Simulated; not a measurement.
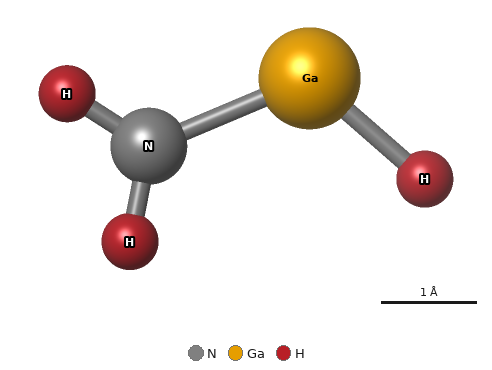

**Figure 1.** The structure as given in the input (ball-and-stick view, seen on its broad side). Sticks mark near contacts.

**Run report: GaNH$_{3}$, frequency calculation**

The run: frequency calculation of GaNH$_{3}$, multiplicity 2. Method and program: PBE/def2-SVP, UKS.

The geometry was optimised with PBE/def2-SVP.

## Input
```yaml
crystal:
  periodic: [false, false, false]
  atoms:
    - symbol: "N"
      position_ang: [-0.210301, -0.684514, 0.066460]
    - symbol: Ga
      position_ang: [0.828906, 0.789938, 0.427498]
    - symbol: H
      position_ang: [-0.957489, -0.702839, -0.634170]
    - symbol: H
      position_ang: [-0.117425, -1.586978, 0.536771]
    - symbol: H
      position_ang: [0.506109, 2.110593, -0.438059]
basis:
  gaussian:
    orbitals: def2-SVP
magnetization:
  spin_polarized: true
  initial_magnetization: 1
hamiltonian:
  xc: pbe
phonons:
  temperatures: {t_min: 298.15, t_max: 298.15, t_step: 1}
```

Hardware: 1 thread of Arm Neoverse V1, 112 GiB of memory available, shared host.

Run as:
```bash
dft run molecule.yaml --threads 1 --pin off --max-ram 3480MiB --events-out events.jsonl --progress --plain --runs-dir runs
```

## Log
```
Functional definition: PBE
  name "PBE"
  parameter kappa = 0.804
  parameter beta = 0.06672455060314922
  exchange = pbe_x(kappa = kappa, mu = beta*pi^2/3)
  correlation = pbe_c(beta = beta)
701 factors; their error is unknown
mean field evaluation 1: about -53888.5841 eV, gradient 4.9e1 eV
mean field evaluation 2: about -53827.2829 eV, gradient 1.0e2 eV
mean field evaluation 4: about -53897.8969 eV, gradient 9.7e0 eV
mean field evaluation 8: about -53898.3245 eV, gradient 1.9e-1 eV
mean field evaluation 16: about -53898.2916 eV, gradient 7.8e-5 eV
mean field -53898.29158661 eV, -1980.7256822335 hartree, gradient 7.9e-5 eV, S^2 0.752902; 0 other end points of the search recorded, 0 dependent functions left out
the calculation of the forces begins
reference -53898.29162112 eV, -1980.7256835020 hartree; 21, 20 occupied and 40, 41 virtual orbitals, 701 factors
these checks for a lower state are left out or cut short: stability, starts, cluster_reference, orbital_swaps, neighbouring_geometries, increment
701 factors; their error is unknown
mean field -53898.29148622 eV, -1980.7256785446 hartree, gradient 1.6e-6 eV, S^2 0.752897; 0 other end points of the search recorded, 0 dependent functions left out
[... from here on the field's lines of each further geometry are left out, up to the last ...]
the calculation of the forces begins
reference -53898.29161060 eV, -1980.7256831152 hartree; 21, 20 occupied and 40, 41 virtual orbitals, 701 factors
these checks for a lower state are left out or cut short: stability, starts, cluster_reference, orbital_swaps, neighbouring_geometries, increment
701 factors; their error is unknown
mean field evaluation 192: about -53898.3245 eV, gradient 8.7e-2 eV
mean field -53898.29157587 eV, -1980.7256818392 hartree, gradient 1.8e-6 eV, S^2 0.752907; 0 other end points of the search recorded, 0 dependent functions left out
the calculation of the forces begins
reference -53898.29161038 eV, -1980.7256831074 hartree; 21, 20 occupied and 40, 41 virtual orbitals, 701 factors
Total energy: -53898.29162112 eV, -1980.7256835020 hartree
Atom 0 at    -0.210301    -0.684514     0.066460 Å, force    -0.000272     0.000685    -0.000542 eV/Å
Atom 1 at     0.828906     0.789938     0.427498 Å, force     0.000020    -0.000160     0.000012 eV/Å
Atom 2 at    -0.957489    -0.702839    -0.634170 Å, force     0.000192    -0.000017     0.000146 eV/Å
Atom 3 at    -0.117425    -1.586978     0.536771 Å, force     0.000126    -0.000394     0.000340 eV/Å
Atom 4 at     0.506109     2.110593    -0.438059 Å, force    -0.000065    -0.000114     0.000043 eV/Å
Dipole moment:    -0.154478    -0.251692    -0.039827 e Å
Vibrations: 195.98 456.02 475.53 658.59 696.96 1448.39 1725.90 3472.84 3591.88 cm⁻¹, zero-point energy 0.788670 eV
```

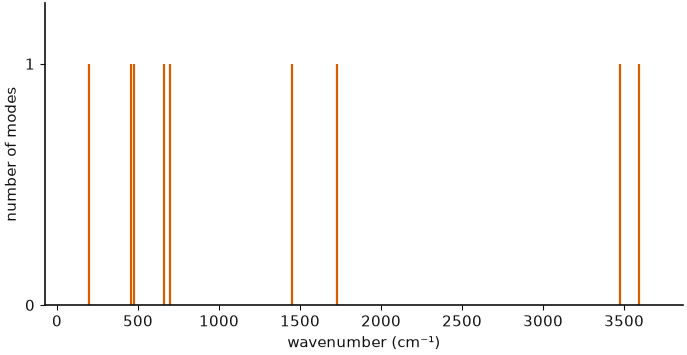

**Figure 2.** Harmonic vibrational wavenumbers from the force constants; neighbouring modes closer than 15 cm⁻¹ are counted in one stick. 9 modes from 196 to 3592 cm⁻¹, none imaginary.

## Key numbers

| quantity | value |
| --- | --- |
| outcome | converged |
| total energy | −1980.725684 hartree |
| basis functions | 61 |
| largest force | 0.001 eV/Å |
| ⟨S²⟩ | 0.753 |
| zero-point energy | 0.028983 hartree |
| dipole moment | 1.43 D |
| wavenumbers, lowest and highest | 196 and 3592 cm⁻¹ |
| wall time | 37 s |
| peak memory | 0.11 GiB |
